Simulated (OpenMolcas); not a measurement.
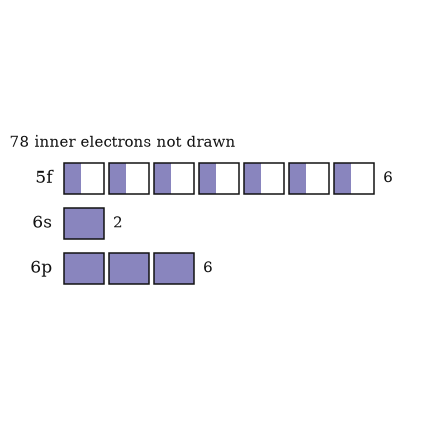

The outer shells of the leading configuration of the lowest level: a box for each of the 2l + 1 orbitals, shaded by the share of the shell that is filled, with the electron count at the right.

**Run report: Cm⁴⁺ complex, multiconfigurational calculation (part 1 of 2)**

- system: Cm⁴⁺ with 8 ligands (Cl; square antiprism, 2.89 Å), neutralised by 8 outer point charges of +0.5 e, whose field is part of the energies.
- method: state-averaged CASSCF, active space 6 electrons in the shell 5f, basis ANO-RCC-VDZP on the metal and ANO-RCC-VDZP on the ligands, DKH2 scalar Hamiltonian, spin-orbit coupling by RASSI with atomic mean-field integrals (OpenMolcas)

Input file:
```
&GATEWAY
Coord
9

Cm 0.0 0.0 0.0
Cl 2.171938 0.899646 1.680900
Cl -0.899646 2.171938 1.680900
Cl -2.171938 -0.899646 1.680900
Cl 0.899646 -2.171938 1.680900
Cl 2.171938 -0.899646 -1.680900
Cl 0.899646 2.171938 -1.680900
Cl -2.171938 0.899646 -1.680900
Cl -0.899646 -2.171938 -1.680900
Basis=Cm.ANO-RCC-VDZP,Cl.ANO-RCC-VDZP
Group=NoSym
NoMove
AngMom=0.0 0.0 0.0
AMFI
RICD
XField
8 Angstrom 0
4.125930 1.709016 3.193128 0.500000
-1.709016 4.125930 3.193128 0.500000
-4.125930 -1.709016 3.193128 0.500000
1.709016 -4.125930 3.193128 0.500000
4.125930 -1.709016 -3.193128 0.500000
1.709016 4.125930 -3.193128 0.500000
-4.125930 1.709016 -3.193128 0.500000
-1.709016 -4.125930 -3.193128 0.500000
&SEWARD
&RASSCF
FileOrb=start.orb
Symmetry=1
Spin=7
nActEl=6 0 0
Inactive=115
Ras2=7
CIRoot=7 7 1
SDav=7
CIMx=300
Iter=150 100
PrWF=0.3
OrbListing=Nothing
MaxOrb=0
LevShft=1.0
>>> COPY $Project.JobIph JOB001
&RASSCF
FileOrb=start.orb
Symmetry=1
Spin=5
nActEl=6 0 0
Inactive=115
Ras2=7
CIRoot=140 140 1
SDav=140
CIMx=300
Iter=150 100
PrWF=0.3
OrbListing=Nothing
MaxOrb=0
CIOnly
LevShft=1.0
>>> COPY $Project.JobIph JOB002
&RASSCF
FileOrb=start.orb
Symmetry=1
Spin=3
nActEl=6 0 0
Inactive=115
Ras2=7
CIRoot=162 162 1
SDav=588
CIMx=300
Iter=150 100
PrWF=0.3
OrbListing=Nothing
MaxOrb=0
CIOnly
LevShft=1.0
>>> COPY $Project.JobIph JOB003
&RASSCF
FileOrb=start.orb
Symmetry=1
Spin=1
nActEl=6 0 0
Inactive=115
Ras2=7
CIRoot=162 162 1
SDav=490
CIMx=300
Iter=150 100
PrWF=0.3
OrbListing=Nothing
MaxOrb=0
CIOnly
LevShft=1.0
>>> COPY $Project.JobIph JOB004
&RASSI
NrOfJobIphs=3 7 89 73
1 2 3 4 5 6 7
1 2 3 4 5 6 7 8 9 10 11 12 13 14 15 16 17 18 19 20 21 22 23 24 25 26 27
28 29 30 31 32 33 34 35 36 37 38 39 40 41 42 43 44 45 46 47 48 49 50 51
52 53 54 55 56 57 58 59 60 61 62 63 64 65 66 67 68 69 70 71 72 73 74 75
76 77 78 79 80 81 82 83 84 85 86 87 88 89
1 2 3 4 5 6 7 8 9 10 11 12 13 14 15 16 17 18 19 20 21 22 23 24 25 26 27
28 29 30 31 32 33 34 35 36 37 38 39 40 41 42 43 44 45 46 47 48 49 50 51
52 53 54 55 56 57 58 59 60 61 62 63 64 65 66 67 68 69 70 71 72 73
IphNames
JOB001
JOB002
JOB003
EJob
SpinOrbit
DIPRint=1.0
SOCoupling=1000.0
Subsets=2
Property=9
'ANGMOM' 1 'ANGMOM' 2 'ANGMOM' 3 'MLTPL  1' 1 'MLTPL  1' 2 'MLTPL  1' 3
'AMFI' 1 'AMFI' 2 'AMFI' 3
SOProperty=3
'ANGMOM' 1 'ANGMOM' 2 'ANGMOM' 3
```

The file start.orb holds starting orbitals from an earlier step. A driver script formed the levels outside the program, from RASSI's spin-orbit matrix and the active-space energies, averaged over the components of each term or state.

Launched with:
```bash
OMP_NUM_THREADS=1 MOLCAS_MEM=2457 MOLCAS_PROJECT=a pymolcas a.inp > a.log  # once for each step of the input, in one work folder
```

The program's output (extracts):
```
--- SEWARD ---
Basis set label: CM.ANO-RCC...8S7P5D3F1G.

      Electronic valence basis set:
      ------------------
      Associated Effective Charge  96.000000 au
      Associated Actual Charge     96.000000 au
      Nuclear Model: Point charge

      Shell  nPrim  nBasis  Cartesian Spherical Contaminant
         s      26       8        X
         p      23       7        X
         d      17       5                 X
         f      13       3                 X
         g       5       1                 X
                  Relativistic Douglas-Kroll-Hess integrals:
                    - DKH order of Hamiltonian: 2
                    - DKH order of Properties : 0
                  Atomic mean-field integrals
--- RASSCF ---
Wave function specifications:
      -----------------------------

      Number of closed shell electrons         230
      Number of electrons in active shells       6
      Max number of holes in RAS1 space          0
      Max nr of electrons in RAS3 space          0
      Number of inactive orbitals              115
      Number of active orbitals                  7
      Number of secondary orbitals             106
      Spin quantum number                      3.0
      State symmetry                             1
Orbital specifications:
      -----------------------

      Symmetry species                           1
                                                 a
      Frozen orbitals                            0
      Inactive orbitals                        115
      Active orbitals                            7
      RAS1 orbitals                              0
      RAS2 orbitals                              7
      RAS3 orbitals                              0
      Secondary orbitals                       106
      Deleted orbitals                           0
      Number of basis functions                228
      Number of CSFs                             7
      Number of root(s) required                 7
      Iter CI   SX   CI       RASSCF       Energy    max ROT     max BLB   max BLB  Level Ln srch  Step   QN
          iter iter root      energy       change     param      element    value   shift minimum  type update
 Nr of preliminary CI iterations:   1
      Total energies have been shifted. Add               -34000.00 au
        1   1    9    0  -879.34835067    0.00E+00  -5.49E-02   40 144 1  3.43E-01*  1.48   0.00    SX    NO
        2   1    9    0  -879.90117722   -5.53E-01* -1.99E-02   40 144 1  8.70E-02*  1.15   0.00    SX    NO
        3   1    9    0  -880.08452774   -1.83E-01* -1.48E-02  102 135 1 -4.82E-02*  1.05   0.00    SX    NO
        4   1    9    0  -880.14708918   -6.26E-02* -9.94E-03  102 135 1 -3.13E-02*  0.98   0.00    SX    NO
        5   1    9    0  -880.17041406   -2.33E-02* -1.16E-02  102 135 1 -1.98E-02*  0.95   2.40    LS   YES
        6   1    9    0  -880.18253397   -1.21E-02* -4.12E-03   43 147 1 -1.41E-02*  0.91   1.20    QN   YES
        7   1    8    0  -880.18549425   -2.96E-03* -2.73E-03   42 146 1 -6.86E-03*  0.90   1.69    LS   YES
        8   1    8    0  -880.18608743   -5.93E-04*  1.23E-03   43 156 1 -3.02E-03*  0.90   1.05    QN   YES
        9   1    8    0  -880.18657853   -4.91E-04*  6.55E-04  109 220 1 -2.30E-03*  0.90   1.54    LS   YES
       10   1    8    0  -880.18664739   -6.89E-05*  7.89E-04   36 149 1  3.27E-03*  0.91   1.01    QN   YES
       11   1    7    0  -880.18672985   -8.25E-05*  6.63E-04   43 147 1  1.10E-03*  0.91   1.85    LS   YES
       12   1    7    0  -880.18675175   -2.19E-05*  2.72E-04   32 154 1  1.77E-03*  0.91   1.01    QN   YES
       13   1    7    0  -880.18676376   -1.20E-05*  2.61E-04  109 220 1  4.35E-04*  0.90   1.48    QN   YES
       14   1    6    0  -880.18676897   -5.21E-06* -1.06E-04   32 154 1 -3.12E-04*  0.91   1.25    QN   YES
       15   1    6    0  -880.18676984   -8.65E-07* -5.40E-05   32 154 1 -1.35E-04*  0.91   1.44    QN   YES
       16   1    6    0  -880.18677008   -2.41E-07*  1.86E-05   41 145 1 -4.43E-05   0.91   1.35    QN   YES
       17   1    5    0  -880.18677014   -5.60E-08*  1.34E-05   32 154 1  2.89E-05   0.91   1.38    QN   YES
       18   1    5    0  -880.18677015   -1.58E-08*  4.82E-06   43 147 1  1.23E-05   0.91   1.25    QN   YES
       19   1    4    0  -880.18677016   -3.40E-09  -1.85E-06   43 147 1  6.94E-06   0.91   1.15    QN   YES
      Convergence after 19 iterations
       20   1    4    0  -880.18677016   -3.64E-11  -1.85E-06   32 154 1 -1.94E-06   0.91   1.15    QN   YES
      Natural orbitals and occupation numbers for root  1
      sym 1:   1.000000  -0.000000   1.000000   1.000000   1.000000   1.000000   1.000000
      Natural orbitals and occupation numbers for root  2
      sym 1:   1.000000   0.000000   1.000000   1.000000   1.000000   1.000000   1.000000
      Natural orbitals and occupation numbers for root  3
      sym 1:   1.000000   1.000000   1.000000   1.000000   1.000000   1.000000   0.000000
::    RASSCF root number  1 Total energy: -34880.18950657
::    RASSCF root number  2 Total energy: -34880.18950657
::    RASSCF root number  3 Total energy: -34880.18600402
::    RASSCF root number  4 Total energy: -34880.18600402
::    RASSCF root number  5 Total energy: -34880.18596691
::    RASSCF root number  6 Total energy: -34880.18520150
::    RASSCF root number  7 Total energy: -34880.18520150
--- RASSCF ---
Wave function specifications:
      -----------------------------

      Number of closed shell electrons         230
      Number of electrons in active shells       6
      Max number of holes in RAS1 space          0
      Max nr of electrons in RAS3 space          0
      Number of inactive orbitals              115
      Number of active orbitals                  7
      Number of secondary orbitals             106
      Spin quantum number                      2.0
      State symmetry                             1
Orbital specifications:
      -----------------------

      Symmetry species                           1
                                                 a
      Frozen orbitals                            0
      Inactive orbitals                        115
      Active orbitals                            7
      RAS1 orbitals                              0
      RAS2 orbitals                              7
      RAS3 orbitals                              0
      Secondary orbitals                       106
      Deleted orbitals                           0
      Number of basis functions                228
      Number of CSFs                           140
      Number of root(s) required               140
      Iter CI   SX   CI       RASSCF       Energy    max ROT     max BLB   max BLB  Level Ln srch  Step   QN
          iter iter root      energy       change     param      element    value   shift minimum  type update
 Nr of preliminary CI iterations:   1
        1   1    0    0-34880.01415635    0.00E+00   0.00E+00  118 139 1 -1.23E-02*  0.00   0.00    SX    NO
      Natural orbitals and occupation numbers for root  1
      sym 1:   0.773101   0.781894   0.871867   0.959689   0.871867   0.781894   0.959689
      Natural orbitals and occupation numbers for root  2
      sym 1:   0.801087   0.772736   0.934262   0.917134   0.934262   0.839432   0.801087
      Natural orbitals and occupation numbers for root  3
      sym 1:   0.801087   0.772736   0.934262   0.917134   0.934262   0.839432   0.801087
::    RASSCF root number  1 Total energy: -34880.09854901
::    RASSCF root number  2 Total energy: -34880.09798503
::    RASSCF root number  3 Total energy: -34880.09798503
::    RASSCF root number  4 Total energy: -34880.09737773
::    RASSCF root number  5 Total energy: -34880.09737773
::    RASSCF root number  6 Total energy: -34880.08971392
::    RASSCF root number  7 Total energy: -34880.08971319
::    RASSCF root number  8 Total energy: -34880.08876793
::    RASSCF root number  9 Total energy: -34880.08854711
::    RASSCF root number 10 Total energy: -34880.08854711
::    RASSCF root number 11 Total energy: -34880.08805916
::    RASSCF root number 12 Total energy: -34880.08805916
::    RASSCF root number 13 Total energy: -34880.08729504
::    RASSCF root number 14 Total energy: -34880.08729504
::    RASSCF root number 15 Total energy: -34880.08640525
::    RASSCF root number 16 Total energy: -34880.08633752
::    RASSCF root number 17 Total energy: -34880.08557740
::    RASSCF root number 18 Total energy: -34880.08557740
::    RASSCF root number 19 Total energy: -34880.08526972
::    RASSCF root number 20 Total energy: -34880.08526972
::    RASSCF root number 21 Total energy: -34880.08477516
::    RASSCF root number 22 Total energy: -34880.08477516
::    RASSCF root number 23 Total energy: -34880.08266668
::    RASSCF root number 24 Total energy: -34880.08266668
::    RASSCF root number 25 Total energy: -34880.08254144
::    RASSCF root number 26 Total energy: -34880.08254143
::    RASSCF root number 27 Total energy: -34880.08135080
::    RASSCF root number 28 Total energy: -34880.08128966
::    RASSCF root number 29 Total energy: -34880.08091257
::    RASSCF root number 30 Total energy: -34880.08091257
--- RASSCF ---
Wave function specifications:
      -----------------------------

      Number of closed shell electrons         230
      Number of electrons in active shells       6
      Max number of holes in RAS1 space          0
      Max nr of electrons in RAS3 space          0
      Number of inactive orbitals              115
      Number of active orbitals                  7
      Number of secondary orbitals             106
      Spin quantum number                      1.0
      State symmetry                             1
Orbital specifications:
      -----------------------

      Symmetry species                           1
                                                 a
      Frozen orbitals                            0
      Inactive orbitals                        115
      Active orbitals                            7
      RAS1 orbitals                              0
      RAS2 orbitals                              7
      RAS3 orbitals                              0
      Secondary orbitals                       106
      Deleted orbitals                           0
      Number of basis functions                228
      Number of CSFs                           588
      Number of root(s) required               162
      Iter CI   SX   CI       RASSCF       Energy    max ROT     max BLB   max BLB  Level Ln srch  Step   QN
          iter iter root      energy       change     param      element    value   shift minimum  type update
 Nr of preliminary CI iterations:   1
        1   1    0    0-34880.00493582    0.00E+00   0.00E+00  118 139 1 -1.43E-02*  0.00   0.00    SX    NO
      Natural orbitals and occupation numbers for root  1
      sym 1:   0.887701   0.747757   1.049348   0.630389   1.049348   0.747757   0.887701
      Natural orbitals and occupation numbers for root  2
      sym 1:   0.862740   0.764017   1.018066   0.699070   1.018874   0.765622   0.871611
      Natural orbitals and occupation numbers for root  3
      sym 1:   0.871611   0.764017   1.018874   0.699070   1.018066   0.765622   0.862740
::    RASSCF root number  1 Total energy: -34880.02355137
::    RASSCF root number  2 Total energy: -34880.02349074
::    RASSCF root number  3 Total energy: -34880.02349074
::    RASSCF root number  4 Total energy: -34880.02290143
::    RASSCF root number  5 Total energy: -34880.02276358
::    RASSCF root number  6 Total energy: -34880.02276358
::    RASSCF root number  7 Total energy: -34880.02262826
::    RASSCF root number  8 Total energy: -34880.02262826
::    RASSCF root number  9 Total energy: -34880.02260053
::    RASSCF root number 10 Total energy: -34880.02260045
::    RASSCF root number 11 Total energy: -34880.02250301
::    RASSCF root number 12 Total energy: -34880.02250301
::    RASSCF root number 13 Total energy: -34880.02207270
::    RASSCF root number 14 Total energy: -34880.02207269
::    RASSCF root number 15 Total energy: -34880.02201039
::    RASSCF root number 16 Total energy: -34880.02201039
::    RASSCF root number 17 Total energy: -34880.02196813
::    RASSCF root number 18 Total energy: -34880.02196813
::    RASSCF root number 19 Total energy: -34880.02168850
::    RASSCF root number 20 Total energy: -34880.02168850
::    RASSCF root number 21 Total energy: -34880.02150301
::    RASSCF root number 22 Total energy: -34880.02150301
::    RASSCF root number 23 Total energy: -34880.02147065
::    RASSCF root number 24 Total energy: -34880.02145018
::    RASSCF root number 25 Total energy: -34880.01936185
::    RASSCF root number 26 Total energy: -34880.01936185
::    RASSCF root number 27 Total energy: -34880.01852832
::    RASSCF root number 28 Total energy: -34880.01845634
::    RASSCF root number 29 Total energy: -34880.01845634
::    RASSCF root number 30 Total energy: -34880.01833738
--- RASSCF ---
Wave function specifications:
      -----------------------------

      Number of closed shell electrons         230
      Number of electrons in active shells       6
      Max number of holes in RAS1 space          0
      Max nr of electrons in RAS3 space          0
      Number of inactive orbitals              115
      Number of active orbitals                  7
      Number of secondary orbitals             106
      Spin quantum number                      0.0
      State symmetry                             1
Orbital specifications:
      -----------------------

      Symmetry species                           1
                                                 a
      Frozen orbitals                            0
      Inactive orbitals                        115
      Active orbitals                            7
      RAS1 orbitals                              0
      RAS2 orbitals                              7
      RAS3 orbitals                              0
      Secondary orbitals                       106
      Deleted orbitals                           0
      Number of basis functions                228
      Number of CSFs                           490
      Number of root(s) required               162
      Iter CI   SX   CI       RASSCF       Energy    max ROT     max BLB   max BLB  Level Ln srch  Step   QN
          iter iter root      energy       change     param      element    value   shift minimum  type update
 Nr of preliminary CI iterations:   1
        1   1    0    0-34879.96372195    0.00E+00   0.00E+00  118 139 1 -1.71E-02*  0.00   0.00    SX    NO
      Natural orbitals and occupation numbers for root  1
      sym 1:   0.923992   0.515181   1.310762   0.498571   1.310762   0.516740   0.923992
      Natural orbitals and occupation numbers for root  2
      sym 1:   0.923992   0.516740   1.310762   0.498571   1.310762   0.515181   0.923992
      Natural orbitals and occupation numbers for root  3
      sym 1:   0.964350   0.523801   1.177362   0.673918   1.177287   0.523800   0.959483
::    RASSCF root number  1 Total energy: -34879.99120984
::    RASSCF root number  2 Total energy: -34879.99120984
::    RASSCF root number  3 Total energy: -34879.99107067
::    RASSCF root number  4 Total energy: -34879.99107067
::    RASSCF root number  5 Total energy: -34879.99070781
::    RASSCF root number  6 Total energy: -34879.99070781
::    RASSCF root number  7 Total energy: -34879.99036680
::    RASSCF root number  8 Total energy: -34879.99036589
::    RASSCF root number  9 Total energy: -34879.99024893
::    RASSCF root number 10 Total energy: -34879.98984871
::    RASSCF root number 11 Total energy: -34879.98983586
::    RASSCF root number 12 Total energy: -34879.98957052
::    RASSCF root number 13 Total energy: -34879.98957052
::    RASSCF root number 14 Total energy: -34879.98893683
::    RASSCF root number 15 Total energy: -34879.98893683
::    RASSCF root number 16 Total energy: -34879.98871464
::    RASSCF root number 17 Total energy: -34879.98871464
::    RASSCF root number 18 Total energy: -34879.98827018
::    RASSCF root number 19 Total energy: -34879.98827018
::    RASSCF root number 20 Total energy: -34879.98823601
::    RASSCF root number 21 Total energy: -34879.98823600
::    RASSCF root number 22 Total energy: -34879.98800311
::    RASSCF root number 23 Total energy: -34879.98800311
::    RASSCF root number 24 Total energy: -34879.98798178
::    RASSCF root number 25 Total energy: -34879.98761993
::    RASSCF root number 26 Total energy: -34879.98761993
::    RASSCF root number 27 Total energy: -34879.98491914
::    RASSCF root number 28 Total energy: -34879.98472358
::    RASSCF root number 29 Total energy: -34879.98472358
::    RASSCF root number 30 Total energy: -34879.98422999
```

(Continued in part 2.) Outcome of the run: converged.

Cost: the OpenMolcas run behind this (9 atoms in its input) needed 3.9 min (wall time) on one thread of AMD EPYC 9B45 (Zen 5). The host was shared with other jobs, which can slow a run.
